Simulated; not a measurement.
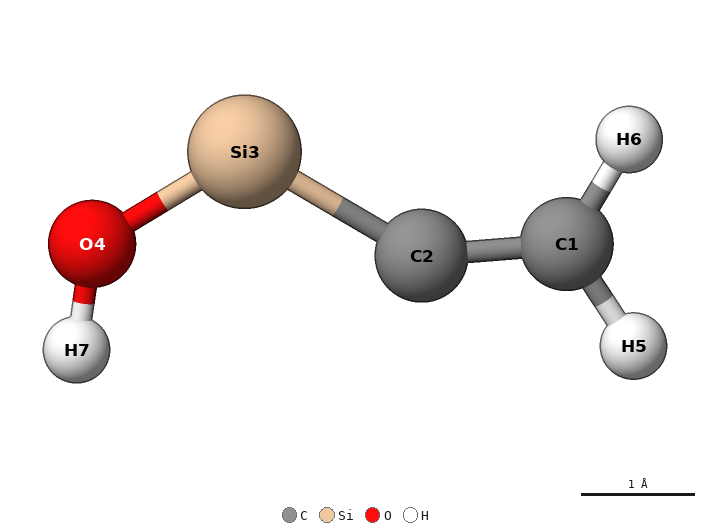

Atoms carry their numbers in the input. Charge +1, singlet. The geometry was computed by an optimisation with PBE0-D4/def2-TZVP. No frequency run is at hand to confirm it as a minimum.

Give these bond angles: C2–C1–H5, C2–C1–H6, H5–C1–H6, C1–C2–Si3, C2–Si3–O4, Si3–O4–H7.

```csv
angle,degrees
C2–C1–H5,118.3
C2–C1–H6,124.9
H5–C1–H6,116.8
C1–C2–Si3,144.6
C2–Si3–O4,117.6
Si3–O4–H7,129.7
```

Timing: the PBE0-D4/def2-TZVP run behind this (7 atoms in its input) took 25 s of wall time on 2 threads of Arm Neoverse V1. The host was shared, so the time is rough. The program was a development build.
